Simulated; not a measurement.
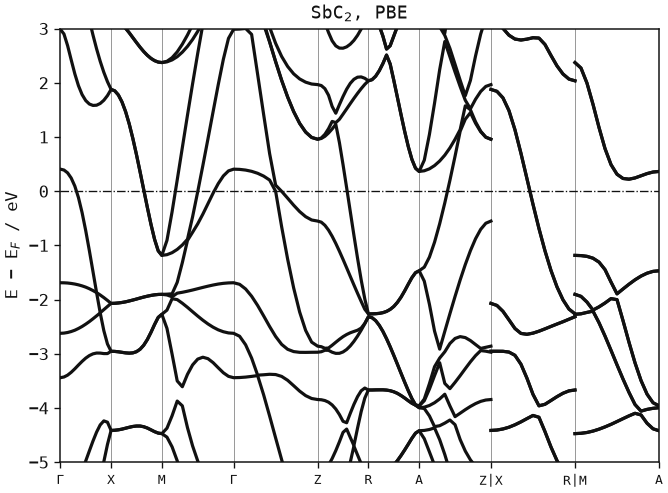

Band structure of SbC2, space group P4/mbm (No. 127), 6 atoms in the cell. DFT PBE, scalar-relativistic, plane waves, PAW, no spin polarisation, 8×8×12 k mesh, 420 eV cutoff. Energies are counted from the Fermi level.

A metal: 3 bands cross the Fermi level along this path. Bands cross the Fermi level on Γ–X, X–M, M–Γ, Γ–Z, Z–R, A–Z and X–R, and not on R–A and M–A. At Γ the nearest levels lie 1.69 eV below and 0.41 eV above the Fermi level.

The structure is an invented one, so it need not be a known or stable phase.

The PBE single point behind this (6 atoms in its input) needed 75 s of wall time on one thread of Intel Xeon 6975P-C (Granite Rapids), with a peak memory of 0.67 GiB. The host was shared with other jobs. The program was a development build.
